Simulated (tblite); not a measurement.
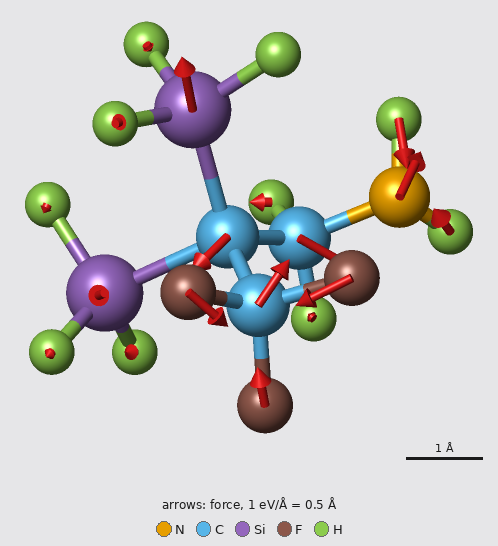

Starting geometry of C₃H₁₀F₃NSi₂ with the computed forces as red arrows. The picture is a ball-and-stick view, seen at a tilt.

Theory: GFN2-xTB geometry optimisation, gas phase (tblite). 

Question: Is this structure relaxed? If not, where do the atoms go?

Answer: It isn't relaxed: the largest force vector, on a C atom, is 2.16 eV/Å. The final displacements have little in common with the starting forces (cosine between the two patterns 0.22). Over 159 geometry steps the energy falls by 19.5 kcal/mol. An H atom moves most after the best rigid fit: 1.55 Å. By element the largest moves are H 1.55 Å, N 0.75 Å, F 0.38 Å, Si 0.27 Å, C 0.20 Å. Near-neighbour distances that change, for instance: N–Si 3.309 → 2.561 Å, C–Si 1.859 → 1.926 Å, C–C 1.477 → 1.526 Å, H–N 1.059 → 1.014 Å. Bond angles that change, for instance: C–C–Si 116.2° → 103.5°, Si–C–Si 105.4° → 115.3°, N–C–H 104.3° → 113.7°. Among other motions, groups turn about C–N by about 75°, C–Si by about 30°, C–C by about 20°.

Timing: the GFN2-xTB geometry optimisation behind this (19 atoms in its input) needed 1.4 s (wall time) on one thread of Arm Neoverse V1, with a peak memory of 0.18 GiB. The host was shared with other jobs, which can slow a run.
